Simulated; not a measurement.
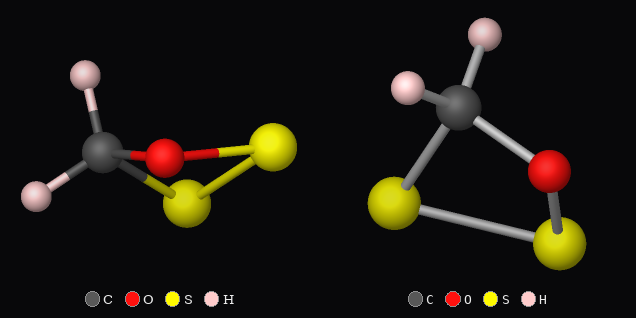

Two views of one molecule.

Question: Which formula does it have?

Answer: CH2OS2, 6 atoms: 1 carbon, 2 hydrogen, 1 oxygen and 2 sulfur.

Question: What is its SMILES?

Answer: C1OSS1

Question: How many atoms are distinct by symmetry?

Answer: 6: 1 C, 1 O, 1 S, 1 S, 1 H, 1 H.

Question: How many bonds of each kind are drawn?

Answer: 2 C–H, 1 C–O, 1 O–S, 1 S–S, 1 C–S.

The parts below concern this one geometry. Atoms keep their numbers from picture to picture. The geometry was computed by an optimisation with PBE0-D4/def2-TZVP. No frequency run is at hand to confirm it as a minimum.

**Geometry**

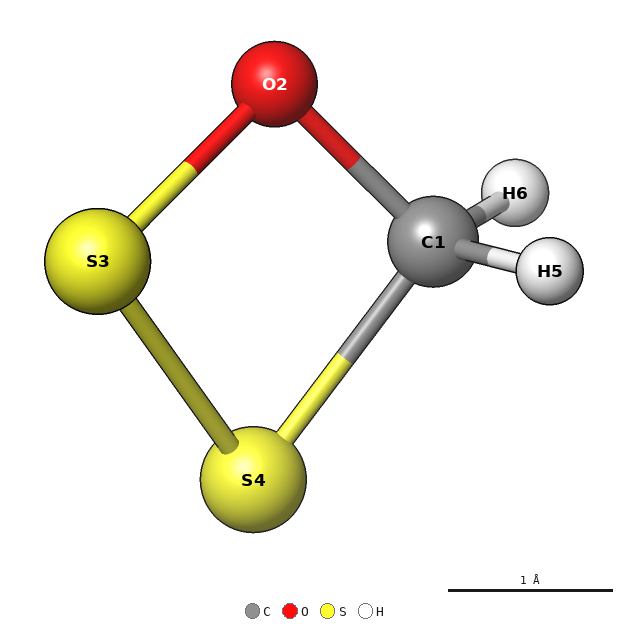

Numbered structure. No frequency run is at hand to confirm it as a minimum.

Which atoms are bonded, and how long are the bonds?

```csv
bond,length (Å),order
C1–O2,1.420,single
C1–S4,1.836,single
C1–H5,1.095,single
C1–H6,1.090,single
O2–S3,1.691,single
S3–S4,2.099,single
```

**Electronic properties**

No frequency run is at hand to confirm it as a minimum. Properties computed with RKS PBE0-D4/def2-TZVPP.

Question: What is the HOMO–LUMO gap?

Answer: 3.90 eV.

Question: Give the HOMO energy (Kohn–Sham orbital) at this level.

Answer: −6.07 eV.

**Dipole moment**

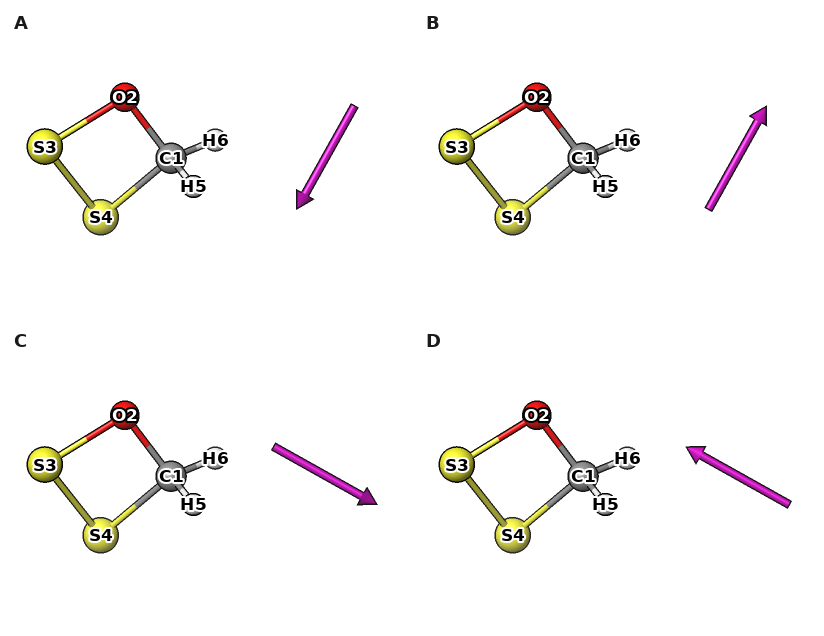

The same molecule four times, each with an arrow. No frequency run is at hand to confirm it as a minimum. Method: RKS PBE0-D4/def2-TZVP.

Question: Which arrow points along the dipole moment, from the negative to the positive end?

Answer: C. The dipole moment is 1.42 D; it points from the side of S3 to the side of H5, H6 (the outermost atoms at the two ends).

**Charges**

The questions are on Mulliken charges. No frequency run is at hand to confirm it as a minimum. Level of theory: RKS PBE0-D4/def2-TZVP.

List the Mulliken charges.

```
atom  value (e)
  C1      −0.02
  O2      −0.25
  S3       0.09
  S4      −0.08
  H5       0.13
  H6       0.14
```

Mulliken values depend strongly on the basis set and can even reverse the polarity of a bond.

Wall-clock times with 6 atoms in the input: PBE0-D4/def2-TZVPP, 2.9 s; PBE0-D4/def2-TZVP relaxation, 35 s. They ran on 2 threads of Intel Xeon Platinum 8259CL. Launch command: `dft run in.yaml --threads 2 --pin off --events-out ev --progress --plain --max-ram 4352MiB`. This isn't a like-for-like benchmark. The hosts were shared, so the times are rough. The program was a development build.
